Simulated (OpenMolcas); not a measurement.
# PN (SMILES N#P), step by step

Aim: a single-point energy (UHF/STO-3G), then a single-point energy (CASSCF(6,6)/STO-3G), then a single-point energy (CASPT2(6,6)/STO-3G), then the energy (SC-NEVPT2(6,6)/STO-3G) of PN. 

The results are computed with OpenMolcas 26.06.

4 further runs of the same task are left out: 1 for a known fault of the program, 3 that didn't finish.

## (1) The molecule

The species is PN (2 atoms), meant as a singlet with charge 0. SMILES: `N#P`. The N1–P2 distance was set to 2.236 Å, away from the relaxed value.

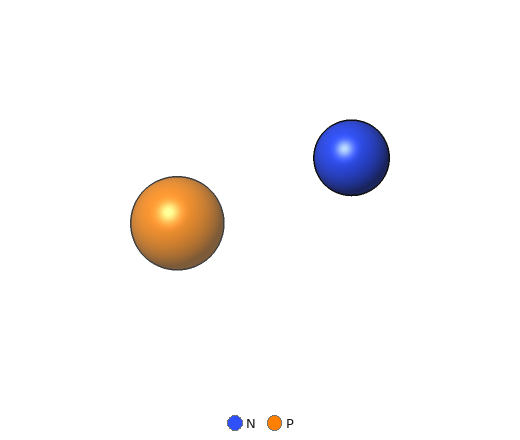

Viewed from a chosen angle; nitrogen blue, phosphorus orange.

## (2) The energy at UHF/STO-3G (run 1)

step1.inp

```
&GATEWAY
BASLIB
$CurrDir
COORD
2
angstrom
N        0.000000       0.000000      -0.745434
P        0.000000       0.000000       1.490866
BASIS
STO-3G
GROUP
NoSym
&SEWARD
&SCF
UHF
SCRAMBLE
0.25
PRORBITALS
1 1
```

The basis set STO-3G is read from a file made from the Basis Set Exchange's data (not shown).

On the command line:

```console
$ export MOLCAS_MEM=1860
$ pymolcas step1.inp > step1.log
```

The log of the run:

```text
--- Start Module: gateway ---
[...]
--- Stop Module: gateway /rc=_RC_ALL_IS_WELL_ ---
--- Start Module: seward ---
[...]
      Basis functions           14
--- Stop Module: seward /rc=_RC_ALL_IS_WELL_ ---
--- Start Module: scf ---
[...]
       Convergence after  40 Iterations
[...]
::    Total SCF energy                               -390.4744580350
[...]
      Total spin, S                                     1.1311465926
[...]
      Total electronic charge=   22.000000
      Total            charge=   -0.000000
[...]
      Dipole Moment (debye):
      Origin of the operator (angstrom)=    0.0000    0.0000    0.7946
                   X=  4.1499E-07               Y= -2.3059E-06               Z=  1.0192E+00           Total=  1.0192E+00
      Quadrupole Moment (debye*angstrom):
[...]
--- Stop Module: scf /rc=_RC_ALL_IS_WELL_ ---
[...]
```

It took 2.2 s on 1 thread of Arm Neoverse V1, shared host; peak memory 0.37 GiB.

## (3) The energy at CASSCF(6,6)/STO-3G (run 2)

step2.inp

```
>>> EXPORT MOLCAS_PRINT=2

&GATEWAY
 BasLib = $CurrDir
 Coord
 2
 angstrom
 N        0.000000       0.000000      -0.745434
 P        0.000000       0.000000       1.490866
 Basis = STO-3G
 Group = NoSym

&SEWARD

&RASSCF
 FileOrb = $CurrDir/step1.UnaOrb
 Spin = 1
 Nactel = 6 0 0
 Inactive = 8
 Ras2 = 6
 OrbListing = Nothing
 OrbAppear = Compact
```

The basis set STO-3G is read from a file made from the Basis Set Exchange's data (not shown).

On the command line:

```console
$ export MOLCAS_MEM=1860
$ pymolcas step2.inp > step2.log
```

The log of the run:

```text
--- Start Module: gateway ---
[...]
--- Stop Module: gateway /rc=_RC_ALL_IS_WELL_ ---
--- Start Module: seward ---
[...]
      Basis functions           14
--- Stop Module: seward /rc=_RC_ALL_IS_WELL_ ---
--- Start Module: rasscf ---
[...]
      Number of active orbitals                  6
[...]
      Spin quantum number                      0.0
[...]
      Active orbitals                            6
[...]
      Number of CSFs                           175
[...]
      Number of root(s) required                 1
[...]
      Convergence after  8 iterations
[...]
      printout of CI-coefficients larger than  0.05 for root  1
      energy=    -390.624064
      conf/sym  111111     Coeff  Weight
             1  222000  -0.57385 0.32930
            11  220200   0.36342 0.13208
            18  2udud0  -0.35330 0.12482
            26  u2du0d   0.17977 0.03232
            31  202020   0.36342 0.13208
            39  ud20ud  -0.17977 0.03232
[...]
      Natural orbitals and occupation numbers for root  1
      sym 1:   1.732691   1.288523   1.288523   0.711453   0.711453   0.267358
      ************************************************************************************************************************
      *                                                    Final results                                                     *
[...]
::    RASSCF root number  1 Total energy:   -390.62406394
[...]
      Total electronic charge=   22.000000
      Total            charge=   -0.000000
[...]
      Dipole Moment (debye):
      Origin of the operator (angstrom)=    0.0000    0.0000    0.7946
                   X= -7.2148E-09               Y= -2.6846E-07               Z=  8.1974E-01           Total=  8.1974E-01
      Quadrupole Moment (debye*angstrom):
[...]
--- Stop Module: rasscf /rc=_RC_ALL_IS_WELL_ ---
[...]
```

It took 1.8 s on 1 thread of Arm Neoverse V1, shared host; peak memory 0.37 GiB.

## (4) A single-point energy at CASPT2(6,6)/STO-3G (run 3)

step3.input

```
&gateway
 baslib=$CurrDir
 coord
 2
 angstrom
 N        0.000000       0.000000      -0.745434
 P        0.000000       0.000000       1.490866
 basis=STO-3G
 group=NoSym

&seward

&rasscf
 fileorb=$CurrDir/step2.RasOrb
 spin=1
 nactel=6 0 0
 inactive=8
 ras2=6
 orblisting=Nothing
 orbappear=Compact

&caspt2
 imaginary=0.1
 frozen=6
```

The basis set STO-3G is read from a file made from the Basis Set Exchange's data (not shown).

On the command line:

```console
$ export MOLCAS_MEM=1860
$ pymolcas step3.input > step3.log
```

The log of the run:

```text
--- Start Module: gateway ---
[...]
--- Stop Module: gateway /rc=_RC_ALL_IS_WELL_ ---
[...]
      Basis functions           14
[...]
      Number of active orbitals                  6
[...]
      Spin quantum number                      0.0
[...]
      Active orbitals                            6
[...]
      Number of CSFs                           175
[...]
      Number of root(s) required                 1
[...]
      Convergence after  4 iterations
[...]
      printout of CI-coefficients larger than  0.05 for root  1
      energy=    -390.624064
      conf/sym  111111     Coeff  Weight
             1  222000  -0.57385 0.32930
            11  220200   0.36342 0.13208
            18  2udud0  -0.35330 0.12482
            26  u2du0d   0.17977 0.03232
            31  202020   0.36342 0.13208
            39  ud20ud  -0.17977 0.03232
[...]
      Natural orbitals and occupation numbers for root  1
      sym 1:   1.732691   1.288523   1.288523   0.711452   0.711452   0.267358
      ************************************************************************************************************************
      *                                                    Final results                                                     *
[...]
::    RASSCF root number  1 Total energy:   -390.62406394
[...]
      Total electronic charge=   22.000000
      Total            charge=   -0.000000
[...]
      Dipole Moment (debye):
      Origin of the operator (angstrom)=    0.0000    0.0000    0.7946
                   X=  1.6506E-10               Y= -4.3599E-08               Z=  8.1972E-01           Total=  8.1972E-01
      Quadrupole Moment (debye*angstrom):
[...]
      E2 (Variational):          -0.0030356065
      Total energy:            -390.6270995486
[...]
      Reference weight:           0.99786
[...]
::    CASPT2 Root  1     Total energy:   -390.62709955
[...]
```

Wall time 1.7 s (1 thread of Arm Neoverse V1, shared host); peak memory 0.37 GiB.

## (5) A single-point energy at SC-NEVPT2(6,6)/STO-3G (run 4)

step4.inp

```
&GATEWAY
 BasLib = $CurrDir
 Coord
 2
 angstrom
 N        0.000000       0.000000      -0.745434
 P        0.000000       0.000000       1.490866
 Basis = STO-3G
 Group = NoSym

&SEWARD

&RASSCF
 FileOrb = $CurrDir/step2.RasOrb
 Spin = 1
 Nactel = 6 0 0
 Inactive = 8
 Ras2 = 6
 OrbListing = Nothing
 OrbAppear = Compact

&CASPT2
 SC-NEVPT2
 Frozen = 6
```

The basis set STO-3G is read from a file made from the Basis Set Exchange's data (not shown).

On the command line:

```console
$ export MOLCAS_MEM=1860
$ pymolcas step4.inp > step4.log
```

The log of the run:

```text
--- Start Module: gateway ---
[...]
      Basis functions           14
[...]
      Number of active orbitals                  6
[...]
      Spin quantum number                      0.0
[...]
      Active orbitals                            6
[...]
      Number of CSFs                           175
[...]
      Number of root(s) required                 1
[...]
      Convergence after  4 iterations
[...]
      printout of CI-coefficients larger than  0.05 for root  1
      energy=    -390.624064
      conf/sym  111111     Coeff  Weight
             1  222000  -0.57385 0.32930
            11  220200   0.36342 0.13208
            18  2udud0  -0.35330 0.12482
            26  u2du0d   0.17977 0.03232
            31  202020   0.36342 0.13208
            39  ud20ud  -0.17977 0.03232
[...]
      Natural orbitals and occupation numbers for root  1
      sym 1:   1.732691   1.288523   1.288523   0.711452   0.711452   0.267358
      ************************************************************************************************************************
      *                                                    Final results                                                     *
[...]
::    RASSCF root number  1 Total energy:   -390.62406394
[...]
      Total electronic charge=   22.000000
      Total            charge=   -0.000000
[...]
      Dipole Moment (debye):
      Origin of the operator (angstrom)=    0.0000    0.0000    0.7946
                   X=  1.6506E-10               Y= -4.3599E-08               Z=  8.1972E-01           Total=  8.1972E-01
      Quadrupole Moment (debye*angstrom):
[...]
      E2 (Variational):          -0.0022687626
[...]
      E2 (Variational):          -0.0022474054
      Total energy:            -390.6263113475
[...]
      Reference weight:           0.99882
[...]
::    SC-NEVPT2 Root  1     Total energy:   -390.62631135
[...]
```

Run time: 1.8 s. Hardware: 1 thread of Arm Neoverse V1, shared host; peak memory 0.37 GiB.

## (6) Outcome

```
                                                    quantity          value
                             run 1, UHF/STO-3G: total energy  -390.47446 Eh
                            run 1, UHF/STO-3G: dipole moment         1.02 D
                              run 1, UHF/STO-3G: HOMO energy       -6.10 eV
                              run 1, UHF/STO-3G: LUMO energy        6.75 eV
                            run 1, UHF/STO-3G: HOMO–LUMO gap       12.85 eV
                                     run 1, UHF/STO-3G: ⟨S²⟩          2.411
                     run 2, CASSCF(6,6)/STO-3G: total energy  -390.62406 Eh
   run 2, CASSCF(6,6)/STO-3G: dipole moment (CASSCF density)         0.82 D
                     run 3, CASPT2(6,6)/STO-3G: total energy  -390.62710 Eh
   run 3, CASPT2(6,6)/STO-3G: dipole moment (CASSCF density)         0.82 D
                  run 4, SC-NEVPT2(6,6)/STO-3G: total energy  -390.62631 Eh
run 4, SC-NEVPT2(6,6)/STO-3G: dipole moment (CASSCF density)         0.82 D
```

**Reading.** ⟨S²⟩ (run 1, UHF/STO-3G) is 2.41 where a pure singlet has 0.00: the reference is spin-contaminated. The run (run 1, UHF/STO-3G) may have ended on a state above the lowest.
